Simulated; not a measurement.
System: C2H6Cl2NY.

```xyz
12

C    -0.3494   -0.5433    1.3748
C     1.0514   -1.0210   -0.5203
Cl    0.0589    1.8731   -3.2738
Cl   -2.5294    2.7552    0.2137
N     0.0330   -0.1621    0.0359
Y    -0.8022    1.4676   -0.9946
H     0.5053   -0.5079    2.0801
H    -0.7569   -1.5735    1.4163
H    -1.1278    0.1313    1.7720
H     1.3218   -0.7046   -1.5429
H     0.7204   -2.0773   -0.5815
H     1.9821   -1.0110    0.0819
```

Geometry: PBE0-D4/def2-SVP; core potentials replace the inner electrons of Y.

Level of theory: isolated molecule in a Gaussian basis; Kohn-Sham density functional theory, functional PBE0.

Question: What will maps of the electron density and electron localisation function show?

Answer: C–N (1.44 Å): the density is about 1.9 e/Å³ at the midpoint; the ELF peaks at about 0.95 between the atoms: a covalent bond.
Y–N (2.10 Å): ρ is about 0.71 e/Å³ halfway; the ELF peaks at about 0.90 in the valence shell of N, 0.6 Å from its nucleus, and drops to about 0.25 between the two atoms (a closed-shell, largely ionic contact).
Y–Cl (2.47 Å): ρ is about 0.44 e/Å³ halfway; the ELF peaks at about 0.85 in the valence shell of Cl, 0.8 Å from its nucleus, and is about 0.25 at the midpoint (a closed-shell, largely ionic contact).
C–Y (3.14 Å): ρ at the midpoint is about 0.55 e/Å³; the ELF is about 0.65 at the midpoint.

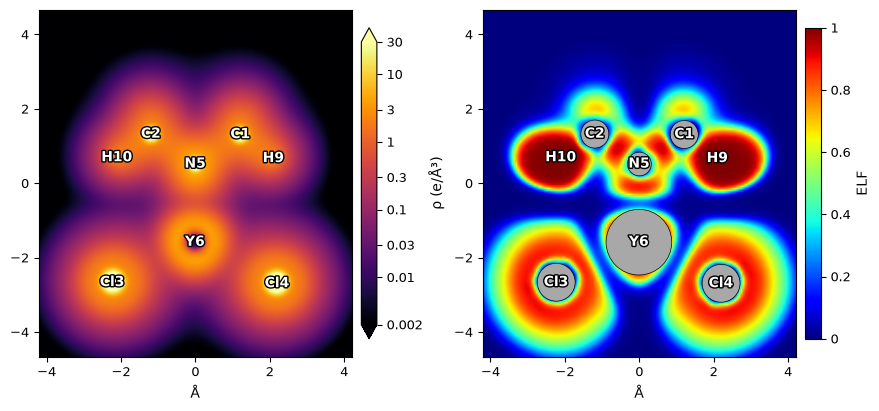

Computed electron density and electron localisation function on the plane of atoms C2, Y6 and Cl3, in this order. Grey discs cover the atomic cores in the ELF map. 

Run time: the run behind this (12 atoms in its input) took 12 s of wall time on 2 threads of Arm Neoverse V2. Launch command: `dft run input.yaml --threads 2 --pin off --max-ram 6090MiB --events-out events.jsonl --progress --plain --runs-dir runs`. The host was shared with other jobs. The program was a development build.
